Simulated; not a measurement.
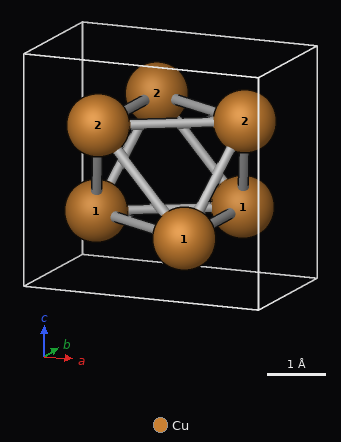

Figure 1. The structure (ball-and-stick view of the cell 2 times as large as that of the calculation, set on its symmetry axes, seen slightly off an axis; atoms are numbered from 1 in the order of the input). An atom can appear more than once, as a periodic image.

**Run report: Cu, single-point calculation**

System: Cu (C2/m, 2 atoms in the cell).
Method: DFT, LDA, plane waves, PAW, no spin polarisation.

The structure was built on a prototype by a generator; it need not be a known phase. Figures and captions count atoms from 1; the log counts them from 0 in places.

**Input file**
```yaml
crystal:
  lattice:
    - [2.5730649657, 0.0, 0.0]
    - [-1.2865324828, 2.2283396258, 0.0]
    - [0.0, 0.0, 4.1683652444]
  atoms:
    - { symbol: Cu, position: [0.3666666667, 0.6833333333, 0.275] }
    - { symbol: Cu, position: [0.6333333333, 0.3166666667, 0.725] }
kpoints:
  mp_grid: { grid: [13, 13, 7], shift: [0.5, 0.5, 0.5] }
scf:
  occupations: { method: fermi_dirac, width: 0.05 }
  n_extra_bands: 32
hamiltonian:
  xc: lda
  pseudopotentials: { kind: paw }
output:
  forces: true
  stress: true
  eigenvalues: true
  populations: true
  write_density: true
  write_potential: true
  elf: true
  volumetric_format: npy
```

Run as:
```bash
dft run input.yaml --threads 1 --pin off --max-ram 2048MiB --backend cpu --events-out ev --progress --plain --runs-dir out
```

**The program's output**
```
Warning: crystal.symmetry: narrowed to the stabiliser of the k-point mesh — unitary ops 4 → 2; excluded 2 operations that carry a point of the 13×13×7 mesh (shift [0.5, 0.5, 0.5]) off the mesh (the run samples exactly the mesh kpoints.mp_grid names, as under crystal.symmetry.detect: false, and its converged state has the mesh's symmetry, not the crystal's; ε∞, the Born charges and the force constants of a linear response (`dielectric:` by the response, `phonons.method: dfpt`) are averaged over those of the crystal's operations that the state keeps within a tolerance, where `mesh_tensors`, `unaveraged_element` or `gamma_mean_max_change_ev_ang2` stands beside them; a row that `dielectric.field_direction` solves alone is averaged likewise, with nothing beside; a Γ-centred mesh of equal divisions is mapped onto itself by every operation and keeps the whole group, as does a half-shifted one under kpoints.further_shifts: images)
scf.n_extra_bands = 32 over 19 filled bands (N_el = 38.0): the run solves 51 bands
Engine: dft, aarch64-unknown-linux-gnu
Pseudopotentials: kind: paw
Pseudopotential: Cu, paw, valence charge 19, recommended cutoff 420 eV (normal), Cu.paw
Functional definition: SPW92
  exchange = slater_x
  correlation = pw_c
Crystal: 2 atoms, lattice volume = 23.900 Å³
Basis set: ecut = 420 eV, 463 PW (Γ)
Bands: 51, of which v1, the nominal top of the filled ones, is band 19 counted from 1 (18 counted from 0)
Symmetry: 2 space group operations
k-points: 592 of 1183
Non-local potential: Cu, projectors of the file, l = 0: 3, l = 1: 2, l = 2: 3, l = 3: 1
PAW form: soft (Blöchl's): semilocal exchange-correlation on the pseudo side does not see the compensation charge
PAW frozen core: Cu, regenerated for the run's functional, and the local potential with it (the file was generated under x = pbe(κ = 0.804, μ = 0.2195149727645171), c = pbe(β = 0.06672455060314922))
PAW one-centre angular grid: Cu, 590 points (default); XC on 64 Gauss nodes
Initial density: superposition of atomic densities (neutral atoms: chi_scale 0, normalization atom), corrected by the library's trained network
Initial wavefunctions: pseudopotential atomic-orbital guess
Functional: x = slater, c = lda
SCF iter   1: F=—  HF=-13111.193717 eV  |F-HF|=—  |Δ(HF+E_count)|=         —  Δρ=2.36e-2  dr2=5.95e-2  ethr=1.77e-3  ⟨swp⟩=5.7  Hψ=139373  notcnv=0  defer=7050
preconditioner: auto → none  [metal: Δε(μ)=0.024 eV  Ē_g=38.787 eV  σ=0.050 eV  W_gap=0.12  n_scr=8 (ndim 8)  ℏωp=35.6 eV  f_vac=0.000  D(μ)=0.73/eV (n_scr^D=2)  sad-step TF]
SCF iter   2: F=—  HF=-13111.179038 eV  |F-HF|=—  |Δ(HF+E_count)|=   1.47e-2  Δρ=5.24e-3  dr2=2.61e-3  ethr=1.56e-4  ⟨swp⟩=2.0  Hψ=39045  notcnv=0  defer=14743
SCF iter   3: F=—  HF=-13111.178658 eV  |F-HF|=—  |Δ(HF+E_count)|=   3.80e-4  Δρ=1.58e-3  dr2=2.07e-4  ethr=6.86e-6  ⟨swp⟩=1.0  Hψ=15533  notcnv=0  defer=14743
SCF iter   4: F=—  HF=-13111.178619 eV  |F-HF|=—  |Δ(HF+E_count)|=   3.84e-5  Δρ=3.43e-4  dr2=8.62e-5  ethr=5.45e-7  ⟨swp⟩=2.1  Hψ=20957  notcnv=0  defer=14743
SCF iter   5: F=—  HF=-13111.178591 eV  |F-HF|=—  |Δ(HF+E_count)|=   2.81e-5  Δρ=7.45e-5  dr2=7.55e-7  ethr=2.27e-7  ⟨swp⟩=2.2  Hψ=20559  notcnv=0  defer=14743
SCF iter   6: F=-13111.178591 eV  HF=-13111.178591 eV  |F-HF|=1.40e-8  |Δ(HF+E_count)|=   8.43e-8  Δρ=5.67e-6  dr2=3.90e-9  ethr=2.63e-10  ⟨swp⟩=13.5  Hψ=213875  notcnv=0
SCF 1 converged in 6 iterations: F = -13111.178591 eV  dr2 = 3.90e-9
  greatest PAW one-centre occupation: 1.000 electrons in one spin orbital (limit 2), on the Cu atom at site 1 (counted from 0), in its partial waves of l = 0
SCF converged after 6 iterations
Free energy (F): -13111.178591 eV
Harris-Foulkes:  -13111.178591 eV  (|F-HF|=1.40e-8)
Internal energy: -13111.172656 eV  (E = F + TS)
E sigma→0 (E₀):  -13111.175624 eV
Entropy (-TS):   -0.005935 eV (-2.968 meV/atom)
Fermi energy:    16.055751 eV
--- Per-component energies (eV) ---
  E_band       = -737.153135
  E_kinetic    = 601.274975
  E_local      = -8259.293465  (includes V_loc(G=0)·N_el)
  E_nonlocal   = 788.843656
  E_hartree    = 3633.955052
  E_xc         = -178.218830
  E_vxc        = -231.138304  (∫ρ·V_xc dr)
  E_paw        = -3186.863314  (= ΣΔE_a)
  E_vpaw       = -904.749516  (= ΣTr[D̂ρ^β])
  E_aug_tail   = 0.000411  (compensation charges beyond the density's cutoff)
  E_ewald      = -6511.770461
  E_core_change = 0.899320  (= ΣΔE_core)
  E_smearing   = -0.005935  (= −TS)
  E_closure    = -0.000000  (closes the sum)
  Σ components = -13111.178591   (vs F -13111.178591, Δ=0.00e0)
--- Forces (eV/Å), atoms counted from 1 ---
  atom   1  Cu    -0.17398327    -0.08919509    -1.33917093
  atom   2  Cu     0.17398327     0.08919509     1.33917093
  max |Σ_I F_I| component: 0.00e0 eV/Å
--- Stress (GPa, compression-positive) ---
      -11.940637      -2.682780       1.493460
       -2.682780     -10.606313       0.949586
        1.493460       0.949586      -5.306957
  P = ⅓ Tr σ = -9.2846 GPa (-92.846 kbar)
--- Band table (eV; the first three rows and the last of 592) ---
  k-point 0: bands = ["-95.6554", "-95.6344", "-53.5373", "-53.4437", "-53.4188", "-53.4120", "-53.4022", "-53.3999", "6.9024", "11.0068", "12.8907", "13.0601", "13.1025", "13.1513", "13.2839", "13.5971", "13.7852", "13.9448", "14.5023", "15.6089", "20.1258", "35.0546", "35.3048", "37.1712", "39.6298", "39.9257", "40.7841", "41.3378", "42.7614", "42.9849", "44.0953", "45.1448", "45.2743", "46.1602", "47.2138", "48.7087", "48.8076", "49.3703", "50.4845", "53.5879", "60.3568", "64.7697", "65.6642", "67.4281", "68.5846", "69.4316", "70.5756", "72.4168", "73.0352", "73.5967", "74.3781"]
  k-point 1: bands = ["-95.6546", "-95.6353", "-53.5297", "-53.4428", "-53.4197", "-53.4134", "-53.4074", "-53.4008", "7.2592", "10.7804", "12.8540", "12.9891", "13.0199", "13.0847", "13.2079", "13.6601", "13.7223", "13.9035", "14.4306", "14.7428", "22.3059", "35.3458", "35.5995", "36.1979", "37.4514", "39.1036", "40.0830", "40.3354", "42.6845", "42.8339", "44.0172", "44.7031", "46.4103", "47.4399", "48.5324", "49.1496", "49.5528", "51.4321", "52.6432", "54.8285", "59.4748", "61.1767", "62.7393", "64.4669", "65.2871", "68.9200", "70.3010", "73.8053", "74.2079", "76.9358", "77.1562"]
  k-point 2: bands = ["-95.6534", "-95.6365", "-53.5187", "-53.4422", "-53.4241", "-53.4152", "-53.4119", "-53.4020", "7.9292", "10.1206", "12.6103", "12.9163", "12.9746", "13.0311", "13.1329", "13.3547", "13.8334", "14.0483", "14.3386", "14.4389", "25.1686", "32.5121", "35.9380", "36.1918", "37.8955", "38.0790", "38.7199", "39.8965", "42.3403", "42.6518", "43.5773", "44.1631", "46.6864", "47.4720", "50.4717", "51.1997", "53.0015", "54.0736", "55.3626", "56.1098", "57.0907", "58.3797", "60.4345", "61.1333", "62.7313", "64.4496", "68.7776", "75.0962", "78.1016", "79.1891", "80.9410"]
  k-point 591: bands = ["-95.6381", "-95.6352", "-53.5288", "-53.5219", "-53.4477", "-53.4339", "-53.4273", "-53.4230", "11.1146", "11.1785", "11.9635", "12.5136", "13.4023", "13.9823", "14.2131", "14.3668", "14.4375", "14.5597", "16.2165", "16.6172", "20.7351", "21.0944", "31.1715", "32.2975", "33.2201", "34.0936", "35.1448", "35.4301", "38.0768", "39.2840", "48.4261", "49.7631", "50.2071", "52.0937", "59.6589", "59.7772", "60.2929", "61.4451", "62.4170", "62.5274", "64.1627", "64.4937", "66.2459", "67.7604", "70.0726", "71.1855", "72.1596", "73.6347", "73.6998", "74.8858", "76.0415"]
--- Löwdin populations: 2 sites ---
  site symbol       q [e]
     0     Cu     18.8465
     1     Cu     18.8465
  spilling = 0.008079 (of n_electrons = 38.000000)
```

**File populations.tsv**
```
# site	symbol	l	j	q
# orbitals = lowdin
# n_electrons = 38.000000
# spilling = 0.008079
0	Cu	0_3S	-	1.996454
0	Cu	0_4S	-	1.051245
0	Cu	1_3P	-	5.999162
0	Cu	2_3D	-	9.799634
1	Cu	0_3S	-	1.996454
1	Cu	0_4S	-	1.051245
1	Cu	1_3P	-	5.999162
1	Cu	2_3D	-	9.799634
```

**File v_z.tsv**
```
# z_ang	v_es[eV]	v_tot[eV]
# format = dft-planar-average/11
# xc	lda
# density_cutoff_ev	1680
# datasets	Cu=:simpson_from_first_knot:soft:shift=-2679975
# lattice	2.573064966	0.000000000	0.000000000
# lattice	-1.286532483	2.228339626	0.000000000
# lattice	0.000000000	0.000000000	4.168365244
# sites	2
# site	29	0.064326624	1.522698744	1.146300442
# site	29	1.222205859	0.705640881	3.022064802
0.000000	1.774070e1	8.355920e0
0.138946	1.739718e1	7.862091e0
0.277891	1.607286e1	6.093000e0
0.416837	1.337023e1	2.688370e0
0.555782	9.569980e0	-1.989209e0
0.694728	5.550227e0	-6.951520e0
0.833673	2.208501e0	-1.118127e1
0.972619	1.318116e-2	-1.407183e1
1.111564	-9.306681e-1	-1.536929e1
1.250510	-6.283989e-1	-1.499430e1
1.389455	9.073844e-1	-1.300340e1
1.528401	3.619332e0	-9.602375e0
1.667346	7.211820e0	-5.252748e0
1.806292	1.092486e1	-8.538519e-1
1.945237	1.373260e1	2.441164e0
2.084183	1.479188e1	3.678693e0
2.223128	1.373260e1	2.441164e0
2.362074	1.092486e1	-8.538519e-1
2.501019	7.211820e0	-5.252748e0
2.639965	3.619332e0	-9.602375e0
2.778910	9.073844e-1	-1.300340e1
2.917856	-6.283989e-1	-1.499430e1
3.056801	-9.306681e-1	-1.536929e1
3.195747	1.318116e-2	-1.407183e1
3.334692	2.208501e0	-1.118127e1
3.473638	5.550227e0	-6.951520e0
3.612583	9.569980e0	-1.989209e0
3.751529	1.337023e1	2.688370e0
3.890474	1.607286e1	6.093000e0
4.029420	1.739718e1	7.862091e0
```

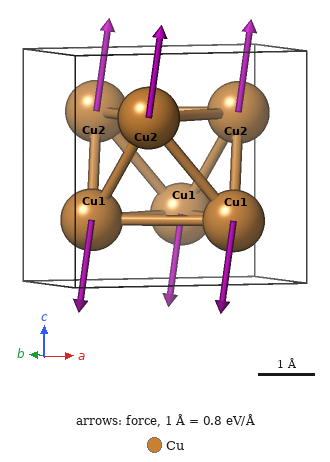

Figure 2. Forces on the atoms as pink arrows (ball-and-stick view of the cell 2 times as large as that of the calculation, set on its symmetry axes, seen at an oblique angle; atoms are numbered from 1 in the order of the input). The largest act on Cu1, Cu2 (1.35 eV/Å). The geometry is not a stationary point of this energy.

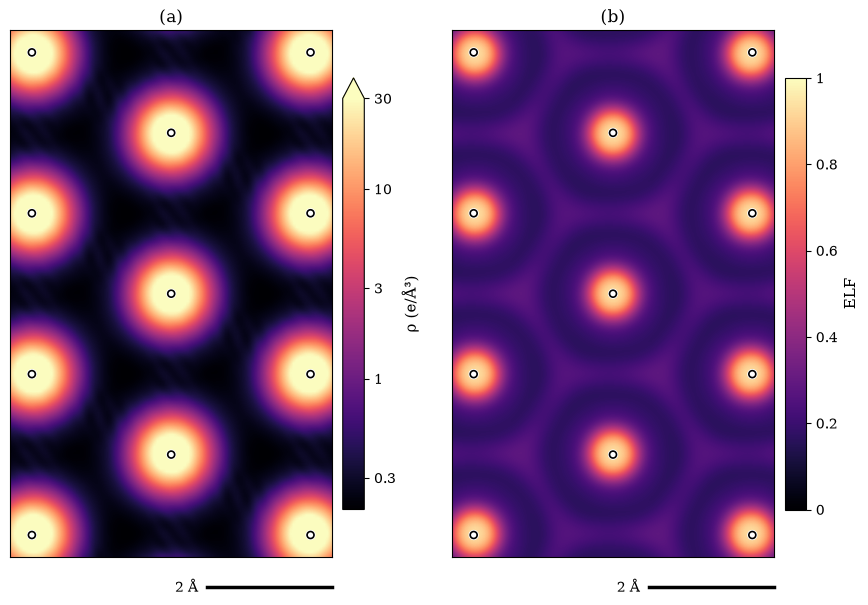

Figure 3. (a) valence pseudo-density; (b) ELF on the (001) plane of the conventional cell. Circles mark the nuclei in the plane (Cu). The section cuts through Cu sites. Cu–Cu (2.57 Å): ρ is about 0.27 e/Å³ halfway; the ELF is about 0.20 at the midpoint; no shared electron pair. Away from the nuclei the density in this plane falls to 0.2 e/Å³ at its lowest. The strong features right at Cu lie inside the PAW spheres (semicore, d or f shells) and say nothing about bonding. The fields are those of the smooth PAW valence density.

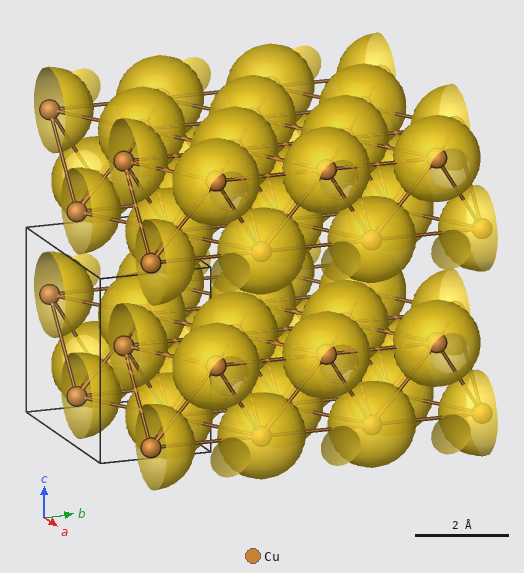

Figure 4. Isosurface of the valence electron density at 0.5 e/Å³ (yellow), seen slightly off an axis. Sticks mark near contacts. The outline is the cell set on symmetry axes. At this value the density breaks into separate islands; it holds about 90 % of the electrons treated as valence (semicore included). It is pinched off along the Cu–Cu (2.35 Å), Cu–Cu (2.49 Å) and Cu–Cu (2.57 Å) contacts. On the grid the lowest density along these lines, outside the cores, is 0.39 e/Å³ (Cu–Cu, 2.35 Å), 0.31 e/Å³ (Cu–Cu, 2.49 Å) and 0.26 e/Å³ (Cu–Cu, 2.57 Å).

**Results in brief**

| quantity | value |
| --- | --- |
| outcome | converged |
| space group (tolerance 0.01 Å) | C2/m (12) |
| electrons treated | 38 |
| free energy | −13111.1786 eV |
| Fermi energy | 16.056 eV |
| pressure | −9.28 GPa |
| largest force (length of the vector) | 1.353 eV/Å |
| hardware | 1 thread of Arm Neoverse V1, 112 GiB of memory available, shared host |
| wall time | 44 s |
| peak memory | 0.72 GiB |

**Notes**

Settings chosen away from the usual ones: scf.n_extra_bands = 32, kpoints.mp_grid.shift = [0.5, 0.5, 0.5]. The program warns: the k-point mesh lowers the symmetry that the run can use.
